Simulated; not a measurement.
# Sc3BP2: from a guess to a relaxed structure

Aim: relax a trial structure of Sc3BP2 and see where it ends.

Computed with an electronic-structure code (DFT PBE, scalar-relativistic, plane waves, PAW, unless a step's input says otherwise).

1 further run of the same task is left out (it didn't finish).

## Step 1: The starting structure

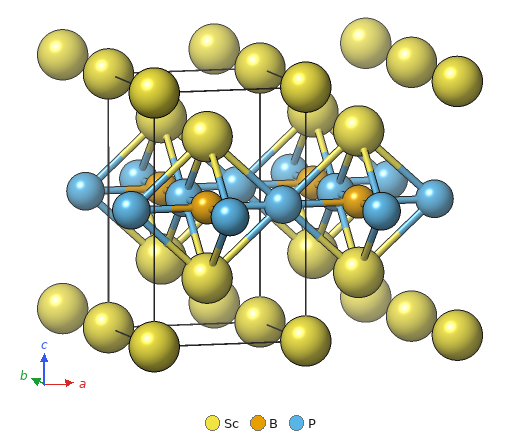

The starting structure, seen slightly off an axis (scandium yellow, boron amber, phosphorus blue). 2×2×1 cells are drawn. Atoms on the faces are drawn again on the opposite ones.

Structure file:

```
Sc B P
1.0
     4.08238    0.00000    0.00000
     0.00000    4.08238    0.00000
     0.00000    0.00000    6.59672
Sc B P
3 1 2
Direct
  0.00000 0.00000 0.00000
  0.50000 0.50000 0.77870
  0.50000 0.50000 0.22130
  0.50000 0.50000 0.50000
  0.00000 0.50000 0.50000
  0.50000 0.00000 0.50000
```

Recipe of the guess: random cell by space group and Wyckoff sites (P4/mmm, No. 123). The dimensions are guesses.

## Step 2: Probe: one point on a coarse mesh

input.yaml reads:

```yaml
crystal:
  lattice:
    - [4.08237955, 0.0, 0.0]
    - [0.0, 4.08237955, 0.0]
    - [0.0, 0.0, 6.59671891]
  atoms:
    - { symbol: Sc, position: [0.0, 0.0, 0.0] }
    - { symbol: Sc, position: [0.5, 0.5, 0.77869508] }
    - { symbol: Sc, position: [0.5, 0.5, 0.22130492] }
    - { symbol: B, position: [0.5, 0.5, 0.5] }
    - { symbol: P, position: [0.0, 0.5, 0.5] }
    - { symbol: P, position: [0.5, 0.0, 0.5] }
basis:
  ecutwfc: 420
kpoints:
  mp_grid: { grid: [4, 4, 4] }
hamiltonian:
  xc: pbe
scf:
  occupations: { method: gaussian, width: 0.1 }
  lower_state_search: "off"
output:
  forces: true
  stress: true
  eigenvalues: true
```

Launch:

```
$ dft run input.yaml --threads 1 --pin off --max-ram 2560MiB --backend cpu --events-out ev --progress --plain --runs-dir out
```

The program printed, shortened:

```text
[...]
SCF converged after 9 iterations
Free energy (F): -8071.005985 eV
[...]
E sigma→0 (E₀):  -8070.988262 eV
Entropy (-TS):   -0.035446 eV (-5.908 meV/atom)
Fermi energy:    9.704248 eV
[...]
--- Forces (eV/Å), atoms counted from 1 ---
  atom   1  Sc    -0.00000000    -0.00000000     0.00000000
  atom   2  Sc     0.00000000     0.00000000     6.47359734
  atom   3  Sc     0.00000000     0.00000000    -6.47359734
  atom   4  B      0.00000000     0.00000000     0.00000000
  atom   5  P      0.00000000     0.00000000     0.00000000
  atom   6  P      0.00000000     0.00000000     0.00000000
[...]
--- Stress (GPa, compression-positive) ---
       -0.283208       0.000000       0.000000
        0.000000      -0.283208       0.000000
        0.000000       0.000000      39.016644
  P = ⅓ Tr σ = 12.8167 GPa (128.167 kbar)
--- Band table (eV; the first three rows and the last of 18) ---
[...]
```

Wall time 5.2 s (1 thread of Intel Xeon at 2.70GHz, shared host); peak memory 0.4 GiB.

From the probe: pressure 12.8 GPa, largest force 6.47 eV/Å, gap on this mesh none (metal). A guess like this is first relaxed loosely on the coarse mesh.

## Step 3: A loose first relaxation

Changes to input.yaml since step 2:

```diff
@@ -25 +25,6 @@
   eigenvalues: true
+relax:
+  adjacent_minimum: "off"
+  f_tol: 0.04
+  max_steps: 70
+  cell: { stress_tol: 0.4 }
```

Launch:

```
$ dft run input.yaml --threads 1 --pin off --max-ram 2560MiB --backend cpu --events-out ev --progress --plain --runs-dir out
```

The program printed:

```text
Warning: RAYON_NUM_THREADS=1 ignored (pool sized by the plan → 1); use --threads N
Engine: dft, x86_64-unknown-linux-gnu
Pseudopotentials: kind: paw
Pseudopotential: Sc, paw, valence charge 11, recommended cutoff 420 eV (normal), Sc.paw
Pseudopotential: B, paw, valence charge 3, recommended cutoff 420 eV (normal), B.paw
Pseudopotential: P, paw, valence charge 5, recommended cutoff 420 eV (normal), P.paw
Functional definition: PBE
  parameter kappa = 0.804
  parameter beta = 0.06672455060314922
  exchange = pbe_x(kappa = kappa, mu = beta*pi^2/3)
  correlation = pbe_c(beta = beta)
Crystal: 6 atoms, lattice volume = 109.940 Å³
Basis set: ecut = 420 eV, 2143 PW (Γ), exchange–correlation on 60×60×90 points (8 copies of the dense FFT grid, shifted against one another)
Bands: 29, of which v1, the nominal top of the filled ones, is band 23 counted from 1 (22 counted from 0)
Symmetry: 16 space group operations
Space group: P4/mmm (ITA 123), of the structure as read, at distance tolerance 4.8e-5 Å
k-points: 18 of 64
Non-local potential: Sc, projectors of the file, l = 0: 3, l = 1: 2, l = 2: 3, l = 3: 1
Non-local potential: B, projectors of the file, l = 0: 2, l = 1: 2, l = 2: 1
Non-local potential: P, projectors of the file, l = 0: 2, l = 1: 2, l = 2: 2
PAW form: soft (Blöchl's): semilocal exchange-correlation on the pseudo side does not see the compensation charge
PAW one-centre angular grid: Sc, 590 points (default); XC on 64 Gauss nodes
PAW one-centre angular grid: B, 110 points (default); XC on 64 Gauss nodes
PAW one-centre angular grid: P, 110 points (default); XC on 64 Gauss nodes
Initial density: superposition of atomic densities (neutral atoms: chi_scale 0, normalization atom), corrected by the library's trained network
Initial wavefunctions: pseudopotential atomic-orbital guess
Functional: x = pbe(κ = 0.804, μ = 0.2195149727645171), c = pbe(β = 0.06672455060314922)
SCF iter   1: F=—  HF=-8071.220218 eV  |F-HF|=—  |Δ(HF+E_count)|=         —  Δρ=1.90e-2  dr2=1.64e0  ethr=1.77e-3  ⟨swp⟩=6.9  Hψ=2540  notcnv=0
preconditioner: auto → Kerker (q_TF=auto, 2.360 Å⁻¹)  [metal: Δε(μ)=0.022 eV  Ē_g=5.838 eV  σ=0.100 eV  W_gap=0.12  n_scr=20 (ndim 8)  ℏωp=16.6 eV  f_vac=0.000  D(μ)=5.63/eV (n_scr^D=46)]
SCF iter   2: F=—  HF=-8071.041376 eV  |F-HF|=—  |Δ(HF+E_count)|=   1.79e-1  Δρ=7.86e-3  dr2=2.32e-1  ethr=1.77e-3  ⟨swp⟩=2.9  Hψ=830  notcnv=0  defer=7
SCF iter   3: F=—  HF=-8071.012752 eV  |F-HF|=—  |Δ(HF+E_count)|=   2.86e-2  Δρ=4.26e-3  dr2=3.84e-2  ethr=5.04e-4  ⟨swp⟩=2.3  Hψ=669  notcnv=0  defer=8
SCF iter   4: F=—  HF=-8071.006400 eV  |F-HF|=—  |Δ(HF+E_count)|=   6.35e-3  Δρ=1.21e-3  dr2=3.56e-3  ethr=8.36e-5  ⟨swp⟩=2.3  Hψ=984  notcnv=0  defer=8
SCF iter   5: F=—  HF=-8071.006076 eV  |F-HF|=—  |Δ(HF+E_count)|=   3.24e-4  Δρ=5.08e-4  dr2=4.49e-4  ethr=7.75e-6  ⟨swp⟩=2.2  Hψ=704  notcnv=0  defer=8
SCF iter   6: F=—  HF=-8071.006028 eV  |F-HF|=—  |Δ(HF+E_count)|=   4.84e-5  Δρ=1.37e-4  dr2=3.09e-5  ethr=9.77e-7  ⟨swp⟩=2.3  Hψ=761  notcnv=0  defer=8
SCF iter   7: F=—  HF=-8071.005985 eV  |F-HF|=—  |Δ(HF+E_count)|=   4.31e-5  Δρ=4.02e-5  dr2=2.81e-6  ethr=6.71e-8  ⟨swp⟩=2.1  Hψ=710  notcnv=0  defer=8
SCF iter   8: F=—  HF=-8071.005985 eV  |F-HF|=—  |Δ(HF+E_count)|=   8.00e-8  Δρ=1.23e-5  dr2=2.19e-7  ethr=6.11e-9  ⟨swp⟩=2.3  Hψ=802  notcnv=0  defer=8
SCF iter   9: F=-8071.005985 eV  HF=-8071.005985 eV  |F-HF|=2.25e-8  |Δ(HF+E_count)|=   1.14e-8  Δρ=3.65e-6  dr2=2.87e-8  ethr=2.17e-10  ⟨swp⟩=9.3  Hψ=2123  notcnv=0
SCF 1 converged in 9 iterations: F = -8071.005985 eV  dr2 = 2.87e-8
relax step   1: F+E_penalty+E_count = -8071.00598492 eV  Δ(F+E_penalty+E_count) = +0.000e0 eV  max|allowed force component| = 6.474e0 eV/Å  Δτ_max = 0.0000 Å  P = +12.817 GPa  Ω = 109.940 Å³  (9 SCF iters, dr2 threshold 1.00e-7 eV, accepted)
Crystal: 6 atoms, lattice volume = 114.196 Å³
Basis set: ecut = 420 eV, 2239 PW (Γ), exchange–correlation on 60×60×90 points (8 copies of the dense FFT grid, shifted against one another)
Initial density: handed on by an earlier stage of this run
Initial wavefunctions: those handed on with the density
SCF iter   1: F=—  HF=-8072.724608 eV  |F-HF|=—  |Δ(HF+E_count)|=         —  Δρ=2.35e-2  dr2=2.45e0  ethr=3.10e-3  ⟨swp⟩=9.4  Hψ=2666  notcnv=0
preconditioner: auto → Kerker (q_TF=auto, 2.345 Å⁻¹)  [metal: Δε(μ)=0.023 eV  Ē_g=5.193 eV  σ=0.100 eV  W_gap=0.13  n_scr=20 (ndim 8)  ℏωp=16.3 eV  f_vac=0.000  D(μ)=9.22/eV (n_scr^D=108)]
SCF iter   2: F=—  HF=-8072.557048 eV  |F-HF|=—  |Δ(HF+E_count)|=   1.68e-1  Δρ=1.07e-2  dr2=5.64e-1  ethr=3.10e-3  ⟨swp⟩=1.4  Hψ=675  notcnv=0  defer=1
SCF iter   3: F=—  HF=-8072.502900 eV  |F-HF|=—  |Δ(HF+E_count)|=   5.41e-2  Δρ=2.12e-3  dr2=1.00e-2  ethr=1.23e-3  ⟨swp⟩=2.4  Hψ=691  notcnv=0  defer=6
SCF iter   4: F=—  HF=-8072.500691 eV  |F-HF|=—  |Δ(HF+E_count)|=   2.21e-3  Δρ=5.94e-4  dr2=1.64e-3  ethr=2.17e-5  ⟨swp⟩=2.1  Hψ=764  notcnv=0  defer=6
SCF iter   5: F=—  HF=-8072.500559 eV  |F-HF|=—  |Δ(HF+E_count)|=   1.31e-4  Δρ=1.90e-4  dr2=6.49e-5  ethr=3.56e-6  ⟨swp⟩=1.3  Hψ=520  notcnv=0  defer=6
SCF iter   6: F=—  HF=-8072.500487 eV  |F-HF|=—  |Δ(HF+E_count)|=   7.19e-5  Δρ=9.07e-5  dr2=2.05e-5  ethr=1.41e-7  ⟨swp⟩=2.2  Hψ=694  notcnv=0  defer=6
SCF iter   7: F=—  HF=-8072.500486 eV  |F-HF|=—  |Δ(HF+E_count)|=   1.51e-6  Δρ=2.27e-5  dr2=1.11e-6  ethr=4.45e-8  ⟨swp⟩=2.1  Hψ=644  notcnv=0  defer=6
SCF iter   8: F=-8072.500486 eV  HF=-8072.500486 eV  |F-HF|=3.72e-7  |Δ(HF+E_count)|=   5.42e-8  Δρ=1.06e-5  dr2=4.64e-7  ethr=1.30e-9  ⟨swp⟩=8.6  Hψ=2210  notcnv=0
SCF 2 converged in 8 iterations: F = -8072.500486 eV  dr2 = 4.64e-7
relax step   2: F+E_penalty+E_count = -8072.50048567 eV  Δ(F+E_penalty+E_count) = -1.495e0 eV  max|allowed force component| = 2.260e0 eV/Å  Δτ_max = 0.0641 Å  P = +5.406 GPa  Ω = 114.196 Å³  energy of the carried Pulay correction = -1.282e-3 eV  (8 SCF iters, dr2 threshold 6.00e-7 eV, accepted)
Crystal: 6 atoms, lattice volume = 117.887 Å³
Basis set: ecut = 420 eV, 2329 PW (Γ), exchange–correlation on 60×60×90 points (8 copies of the dense FFT grid, shifted against one another)
iter 1 solved again at ethr=9.66e-4 eV; its pass at ethr=3.10e-3 eV (dr2=4.44e-1 eV) is discarded
SCF iter   1: F=—  HF=-8073.021179 eV  |F-HF|=—  |Δ(HF+E_count)|=         —  Δρ=1.07e-2  dr2=4.49e-1  ethr=9.66e-4  ⟨swp⟩=1.2  Hψ=3169  notcnv=0
preconditioner: auto → Kerker (q_TF=auto, 2.332 Å⁻¹)  [metal: Δε(μ)=0.030 eV  Ē_g=5.244 eV  σ=0.100 eV  W_gap=0.17  n_scr=28 (ndim 8)  ℏωp=16.0 eV  f_vac=0.000  D(μ)=8.56/eV (n_scr^D=108)]
SCF iter   2: F=—  HF=-8072.978259 eV  |F-HF|=—  |Δ(HF+E_count)|=   4.29e-2  Δρ=4.80e-3  dr2=1.04e-1  ethr=9.66e-4  ⟨swp⟩=1.7  Hψ=572  notcnv=0
SCF iter   3: F=—  HF=-8072.964608 eV  |F-HF|=—  |Δ(HF+E_count)|=   1.37e-2  Δρ=7.74e-4  dr2=1.87e-3  ethr=2.26e-4  ⟨swp⟩=1.9  Hψ=571  notcnv=0
SCF iter   4: F=—  HF=-8072.964326 eV  |F-HF|=—  |Δ(HF+E_count)|=   2.82e-4  Δρ=2.27e-4  dr2=7.69e-5  ethr=4.06e-6  ⟨swp⟩=2.1  Hψ=712  notcnv=0
SCF iter   5: F=—  HF=-8072.964234 eV  |F-HF|=—  |Δ(HF+E_count)|=   9.17e-5  Δρ=8.21e-5  dr2=9.70e-6  ethr=1.67e-7  ⟨swp⟩=2.1  Hψ=661  notcnv=0
SCF iter   6: F=—  HF=-8072.964234 eV  |F-HF|=—  |Δ(HF+E_count)|=   3.29e-7  Δρ=2.35e-5  dr2=1.04e-6  ethr=2.11e-8  ⟨swp⟩=2.0  Hψ=889  notcnv=0
SCF iter   7: F=-8072.964234 eV  HF=-8072.964234 eV  |F-HF|=1.40e-8  |Δ(HF+E_count)|=   4.78e-8  Δρ=6.57e-6  dr2=6.00e-8  ethr=1.30e-9  ⟨swp⟩=8.2  Hψ=2248  notcnv=0
SCF 3 converged in 7 iterations: F = -8072.964234 eV  dr2 = 6.00e-8
relax step   3: F+E_penalty+E_count = -8072.96423447 eV  Δ(F+E_penalty+E_count) = -4.637e-1 eV  max|allowed force component| = 7.804e-1 eV/Å  Δτ_max = 0.0074 Å  P = +1.854 GPa  Ω = 117.887 Å³  energy of the carried Pulay correction = -2.354e-3 eV  (7 SCF iters, dr2 threshold 6.00e-7 eV, accepted)
[... 11 lines left out ...]
relax step   4: F+E_penalty+E_count = -8073.11654589 eV  Δ(F+E_penalty+E_count) = -1.523e-1 eV  max|allowed force component| = 2.230e-1 eV/Å  Δτ_max = 0.0213 Å  P = +0.472 GPa  Ω = 119.811 Å³  energy of the carried Pulay correction = -2.899e-3 eV  (6 SCF iters, dr2 threshold 6.00e-7 eV, accepted)
[... 11 lines left out ...]
relax step   5: F+E_penalty+E_count = -8073.12485522 eV  Δ(F+E_penalty+E_count) = -8.309e-3 eV  max|allowed force component| = 1.176e-2 eV/Å  Δτ_max = 0.0020 Å  P = +0.169 GPa  Ω = 120.156 Å³  energy of the carried Pulay correction = -2.996e-3 eV  (6 SCF iters, dr2 threshold 6.00e-7 eV, accepted)
[... 11 lines left out ...]
relax step   6: F+E_penalty+E_count = -8073.14245722 eV  Δ(F+E_penalty+E_count) = -1.760e-2 eV  max|allowed force component| = 2.171e-2 eV/Å  Δτ_max = 0.0000 Å  P = +0.346 GPa  Ω = 120.156 Å³  stress off target by 6.76e-1 GPa  SCF on the basis re-selected at this cell (its energy is not comparable with the rows above)  (6 SCF iters)
[... 12 lines left out ...]
relax step   7: F+E_penalty+E_count = -8073.14430059 eV  Δ(F+E_penalty+E_count) = -1.843e-3 eV  max|allowed force component| = 2.458e-2 eV/Å  Δτ_max = 0.0144 Å  P = -0.136 GPa  Ω = 121.371 Å³  energy of the carried Pulay correction = -3.425e-4 eV  (7 SCF iters, dr2 threshold 6.00e-7 eV, accepted)
iter 1 solved again at ethr=1.76e-7 eV; its pass at ethr=3.10e-3 eV (dr2=8.10e-5 eV) is discarded
SCF iter   1: F=—  HF=-8073.144593 eV  |F-HF|=—  |Δ(HF+E_count)|=         —  Δρ=2.03e-5  dr2=1.86e-7  ethr=1.76e-7  ⟨swp⟩=4.7  Hψ=4007  notcnv=0
preconditioner: auto → Kerker (q_TF=auto, 2.321 Å⁻¹)  [metal: Δε(μ)=0.033 eV  Ē_g=5.330 eV  σ=0.100 eV  W_gap=0.18  n_scr=28 (ndim 8)  ℏωp=15.8 eV  f_vac=0.000  D(μ)=6.18/eV (n_scr^D=54)]
SCF iter   2: F=—  HF=-8073.144628 eV  |F-HF|=—  |Δ(HF+E_count)|=   3.49e-5  Δρ=1.13e-5  dr2=7.77e-8  ethr=4.05e-10  ⟨swp⟩=3.2  Hψ=1067  notcnv=0
SCF iter   3: F=—  HF=-8073.144628 eV  |F-HF|=—  |Δ(HF+E_count)|=   2.04e-7  Δρ=3.48e-6  dr2=2.61e-8  ethr=1.69e-10  ⟨swp⟩=2.0  Hψ=670  notcnv=0
SCF iter   4: F=-8073.144628 eV  HF=-8073.144628 eV  |F-HF|=2.01e-9  |Δ(HF+E_count)|=   2.14e-9  Δρ=1.57e-6  dr2=3.53e-9  ethr=8.35e-12  ⟨swp⟩=5.8  Hψ=2124  notcnv=0
SCF 8 converged in 4 iterations: F = -8073.144628 eV  dr2 = 3.53e-9
relax step   8: F+E_penalty+E_count = -8073.14462820 eV  Δ(F+E_penalty+E_count) = -3.276e-4 eV  max|allowed force component| = 2.426e-2 eV/Å  Δτ_max = 0.0000 Å  P = -0.137 GPa  Ω = 121.371 Å³  stress off target by 1.88e-1 GPa  SCF on the basis re-selected at this cell (its energy is not comparable with the rows above)  (4 SCF iters)
basis re-selected at this cell: Δ(F+E_penalty+E_count) = -3.276e-4 eV, ΔP = -0.001 GPa vs the last step (what re-selecting the basis moved, of the pressure what is left beyond the Pulay correction that the steps carried, after the strain that the cell walked since its last selection, with what the two solves' SCF thresholds leave and, on support functions, any second-order correction that the steps lacked; it is no measure of the basis error at this ecutwfc). This SCF's stress stands 1.88e-1 GPa from its target on what of the cell is left free (relax.cell.stress_tol is 4.00e-1 GPa) and its largest allowed force component is 2.43e-2 eV/Å (relax.f_tol is 4.00e-2 eV/Å): within both
SCF converged after 4 iterations
Free energy (F): -8073.144628 eV
Harris-Foulkes:  -8073.144628 eV  (|F-HF|=2.01e-9)
Internal energy: -8073.113719 eV  (E = F + TS)
E sigma→0 (E₀):  -8073.129174 eV
Entropy (-TS):   -0.030909 eV (-5.152 meV/atom)
Fermi energy:    8.580818 eV
--- Per-component energies (eV) ---
  E_band       = -511.988019
  E_kinetic    = 972.135481
  E_local      = -2947.763652  (includes V_loc(G=0)·N_el)
  E_nonlocal   = 327.769387
  E_hartree    = 1024.064703
  E_xc         = -467.716284
  E_vxc        = -546.703056  (∫ρ·V_xc dr)
  E_paw        = -4083.420807  (= ΣΔE_a)
  E_vpaw       = -365.556173  (= ΣTr[D̂ρ^β])
  E_aug_tail   = 0.000033  (compensation charges beyond the density's cutoff)
  E_ewald      = -2898.182580
  E_smearing   = -0.030909  (= −TS)
  E_closure    = 0.000000  (closes the sum)
  Σ components = -8073.144628   (vs F -8073.144628, Δ=0.00e0)
--- Forces (eV/Å), atoms counted from 1 ---
  atom   1  Sc    -0.00000000    -0.00000000     0.00000000
  atom   2  Sc     0.00000000     0.00000000     0.02426410
  atom   3  Sc     0.00000000     0.00000000    -0.02426410
  atom   4  B      0.00000000    -0.00000000     0.00000000
  atom   5  P      0.00000000     0.00000000     0.00000000
  atom   6  P      0.00000000     0.00000000     0.00000000
  max |Σ_I F_I| component: 4.73e-30 eV/Å
--- Stress (GPa, compression-positive) ---
       -0.187644       0.000000       0.000000
        0.000000      -0.187644       0.000000
        0.000000       0.000000      -0.035445
  P = ⅓ Tr σ = -0.1369 GPa (-1.369 kbar)
--- Band table (eV; the first three rows and the last of 18) ---
  k-point 0: bands = ["-41.6226", "-40.9490", "-40.9427", "-20.4157", "-20.1325", "-20.1325", "-19.6462", "-19.6462", "-19.6399", "-19.6399", "-19.5215", "-19.4235", "-5.6803", "1.0358", "1.8871", "1.8871", "2.8869", "4.6276", "5.9377", "7.4965", "7.6957", "7.9377", "8.9739", "9.6196", "9.7074", "9.7074", "9.9541", "9.9541", "10.4369"]
  k-point 1: bands = ["-41.6226", "-40.9490", "-40.9427", "-20.4158", "-20.1325", "-20.1325", "-19.6469", "-19.6469", "-19.6392", "-19.6392", "-19.5168", "-19.4283", "-5.6764", "1.0371", "1.8883", "1.8883", "2.6942", "5.0547", "5.9583", "7.1777", "7.5913", "8.5124", "8.6592", "9.6356", "9.6496", "9.6496", "9.8416", "9.8416", "10.2841"]
  k-point 2: bands = ["-41.6226", "-40.9490", "-40.9427", "-20.4158", "-20.1325", "-20.1325", "-19.6475", "-19.6475", "-19.6386", "-19.6386", "-19.5115", "-19.4338", "-5.6725", "1.0383", "1.8895", "1.8895", "2.5442", "5.6642", "5.7725", "7.0153", "7.6509", "8.1265", "9.2206", "9.6047", "9.6047", "9.6525", "9.7167", "9.7183", "9.7183"]
  k-point 17: bands = ["-41.6187", "-40.9471", "-40.9397", "-20.4087", "-20.1691", "-20.1691", "-19.6745", "-19.6745", "-19.6530", "-19.6530", "-19.5044", "-19.4277", "-2.6962", "-2.6962", "-1.8366", "3.0711", "5.8728", "5.9658", "5.9658", "7.5162", "8.2783", "8.3449", "8.3449", "8.6246", "8.6246", "9.4182", "10.5707", "10.6465", "10.9776"]
--- Relaxed structure (6 steps of the walk, 6 accepted, 2 SCFs on fresh bases) ---
  F+E_penalty+E_count = -8073.14462820 eV   max|allowed force component| = 2.426e-2 eV/Å   (the final SCF, on the basis selected at the relaxed cell)
  cell:  # Å, volume = 121.3706 Å³
    - [3.963802971898904, 9.796080414379475e-34, 0.0]
    - [1.1437308546631533e-33, 3.963802971898904, 0.0]
    - [0.0, 0.0, 7.724838902897486]
  atoms:
    - { symbol: Sc, position: [-5.112953813586784e-34, -6.929070585361798e-35, 4.2732238358513167e-19] }
    - { symbol: Sc, position: [0.5, 0.5, 0.7844082747572263] }
    - { symbol: Sc, position: [0.5, 0.5, 0.21559172524277379] }
    - { symbol: B, position: [0.5, 0.5, 0.5] }
    - { symbol: P, position: [-9.260260556234849e-35, 0.5, 0.5] }
    - { symbol: P, position: [0.5, -5.322115917692784e-34, 0.5] }
```

Run time: 48 s. Hardware: 1 thread of Intel Xeon at 2.70GHz, shared host; peak memory 0.43 GiB.

Relaxation path:

| step | E - E(step 1) (eV/cell) | largest force component (eV/Å) | pressure (GPa) | volume (Å³) |
| --- | --- | --- | --- | --- |
| 1 | 0.0000 | 6.4736 | 12.82 | 109.94 |
| 2 | -1.4945 | 2.2604 | 5.41 | 114.20 |
| 3 | -1.9582 | 0.7804 | 1.85 | 117.89 |
| 4 | -2.1106 | 0.2230 | 0.47 | 119.81 |
| 5 | -2.1189 | 0.0118 | 0.17 | 120.16 |
| 6 | -2.1365 | 0.0217 | 0.35 | 120.16 |
| 7 | -2.1383 | 0.0246 | -0.14 | 121.37 |
| 8 | -2.1386 | 0.0243 | -0.14 | 121.37 |

Step 1 is the start. Steps 6, 8 each repeat the geometry before them on a plane-wave basis chosen anew, so the energy can jump there without any move.

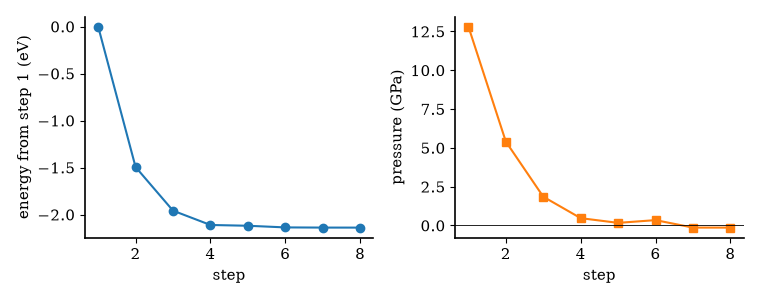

Energy and pressure along the relaxation.

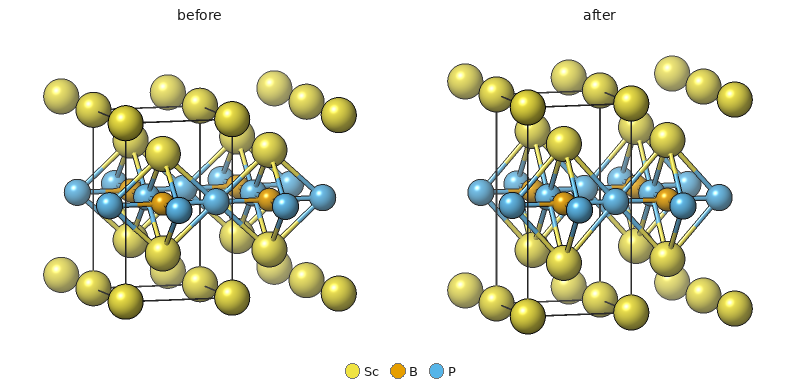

The structure before (left) and after (right) the relaxation, drawn at the same scale.

|  | before | after | change |
| --- | --- | --- | --- |
| a (Å) | 4.082 | 3.964 | -2.9 % |
| b (Å) | 4.082 | 3.964 | -2.9 % |
| c (Å) | 6.597 | 7.725 | +17.1 % |
| volume (Å³/atom) | 18.32 | 20.23 | +10.4 % |
| shortest distance (Å) | 1.838 | 1.982 | +7.8 % |
| space group (0.01 Å) | P4/mmm | P4/mmm | same |

The run keeps the 16 symmetry operations of the start, so it could not have lowered the symmetry.

(Continued in part 2 of 2.)
